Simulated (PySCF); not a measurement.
**PtCpH(PH3) (C$_{5}$H$_{9}$PPt): what the electrons do**

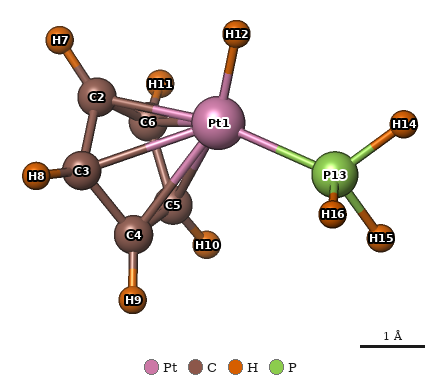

The molecule, with its atoms numbered as below. No frequency check shows the geometry to be a minimum.

Geometry (Å), atoms numbered from 1:

```
Pt1      0.1751    0.3049   -0.0030
C2      -1.9465    0.6817    0.1484
C3      -1.6955   -0.2449    1.2081
C4      -1.2199   -1.4216    0.6153
C5      -1.3368   -1.2967   -0.8142
C6      -1.8264   -0.0265   -1.1036
H7      -2.4662    1.6232    0.2647
H8      -1.8898   -0.0803    2.2562
H9      -1.0320   -2.3540    1.1267
H10     -1.2207   -2.1131   -1.5103
H11     -2.1462    0.3445   -2.0646
H12      0.6292    1.7561   -0.0788
P13      2.2550   -0.4631   -0.0067
H14      3.3094    0.2746   -0.5181
H15      2.5886   -1.6483   -0.6505
H16      2.8937   -0.7917    1.1831
```

## 1. Bonding charge

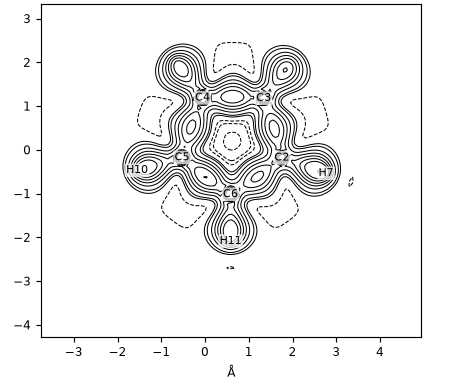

Deformation density (molecule less spherical, spin-averaged free atoms) in a plane through 8 of the atoms; contours at ±0.05 to ±0.8 e/Å³; solid lines: gain, dashed lines: loss.

Method: TPSSh/def2-SVP; geometry: GFN2-xTB; program: PySCF. Core potentials replace the inner electrons of Pt; spin–orbit coupling isn't included. This is a single-reference result, which may miss multireference character in this system.

Question: Describe the bonding that the map shows.

Answer: C6–H11: +0.70 e/Å³ at the bond critical point (bond length 1.08 Å, Mayer order 1.0). C2–H7: +0.70 e/Å³ at the bond critical point (bond length 1.08 Å, Mayer order 1.0). C5–H10: +0.70 e/Å³ at the bond critical point (bond length 1.08 Å, Mayer order 1.0). C5–C6: +0.60 e/Å³ at the bond critical point (bond length 1.39 Å, Mayer order 1.3). C3–C4: +0.59 e/Å³ at the bond critical point (bond length 1.40 Å, Mayer order 1.3). C2–C3: +0.55 e/Å³ at the bond critical point (bond length 1.43 Å, Mayer order 1.1). C4–C5: +0.53 e/Å³ at the bond critical point (bond length 1.44 Å, Mayer order 1.1). C2–C6: +0.53 e/Å³ at the bond critical point (bond length 1.44 Å, Mayer order 1.1). In all, 3.7 electrons gather in the regions of gain relative to the promolecule.

## 2. Local ionisation energy

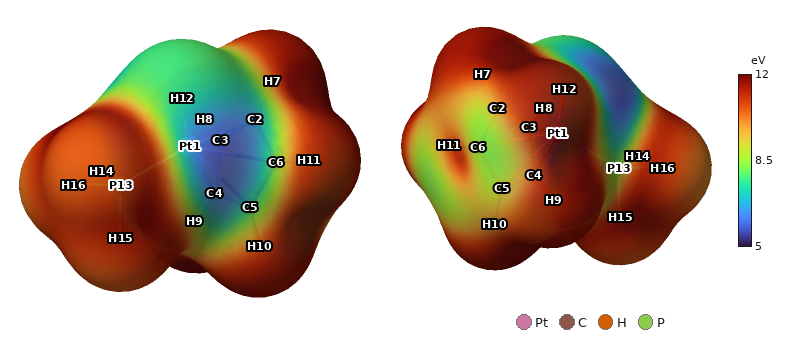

Average local ionisation energy on the surface of electron density 0.001 a.u. (back view left, front view right).

Question: Locate the minima of the map.

Answer: The lowest value is 5.6 eV, off the Pt1–H12 bond (2.5 Å from its atoms). Further minima include 5.8 eV, off the Pt1–H12 bond (2.5 Å from its atoms); 8.2 eV, off the C5–C6 bond (2.0 to 2.2 Å from its atoms); 10.0 eV, 1.4 Å from H16. For comparison, the highest occupied orbital lies at −4.6 eV.

Question: What volume does the surface enclose, and what is the dipole moment?

Answer: About 175 Å³; the dipole moment is 2.3 D.

## 3. Localised orbitals

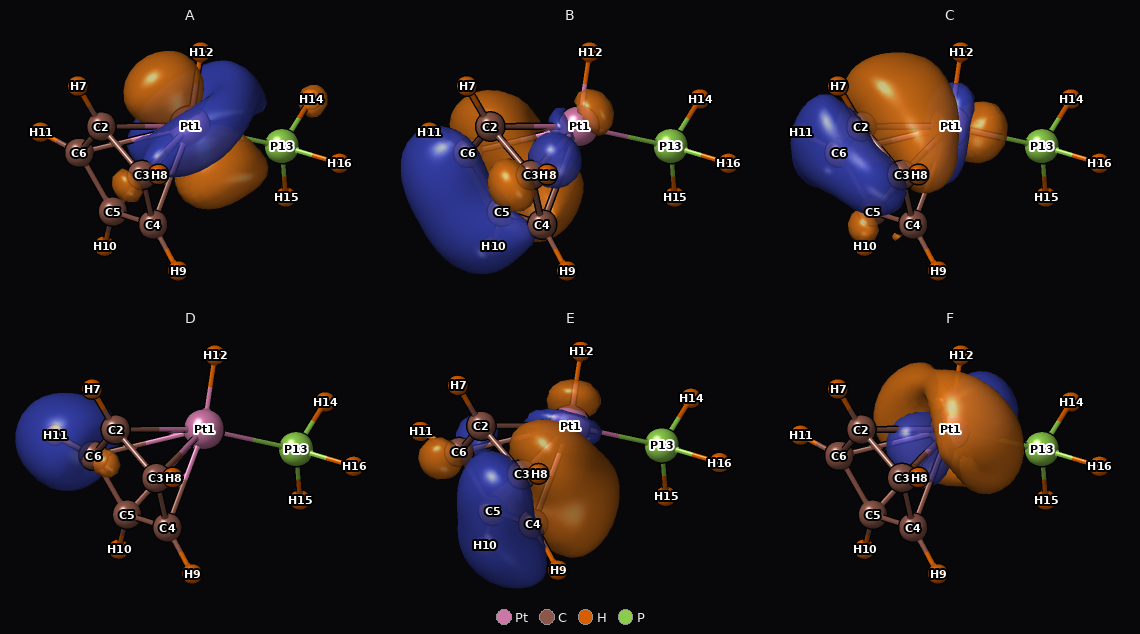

Pipek–Mezey orbitals, occupied; each surface holds about 85 % of the orbital's density. Energies are diagonal elements of the Fock matrix.

PySCF calculation, BP86/def2-SVP, gas phase; geometry: GFN2-xTB. Core potentials replace the inner electrons of Pt; spin–orbit coupling isn't included. This is a single-reference result, which may miss multireference character in this system.

Question: Identify each orbital.

Answer: By panel:
- A: multicentre orbital mainly over Pt1 and P13 and further atoms (Pt1 77 %, P13 6 %, C3 5 %; −7.0 eV)
- B: multicentre orbital mainly over C5, C6 and C3 (C5 46 %, C6 39 %, C3 6 %; −7.7 eV)
- C: multicentre orbital mainly over C2, Pt1, C3 and C6 (C2 54 %, Pt1 19 %, C3 14 %; −9.3 eV)
- D: σ bond C6–H11 (C6 56 %, H11 43 %; −12.5 eV)
- E: multicentre orbital mainly over C4, C3 and Pt1 and further atoms (C4 53 %, C3 29 %, Pt1 7 %; −8.2 eV)
- F: d orbital on Pt1 (Pt1 90 %, P13 3 %; −8.2 eV)

Of two timed runs behind this (inputs of 16 atoms), the shorter needed 1.8 min of wall time and the longer 2 min, on one thread of Intel Xeon at 2.5 GHz (Skylake/Cascade Lake). The hosts were shared with other jobs, which can slow a run.
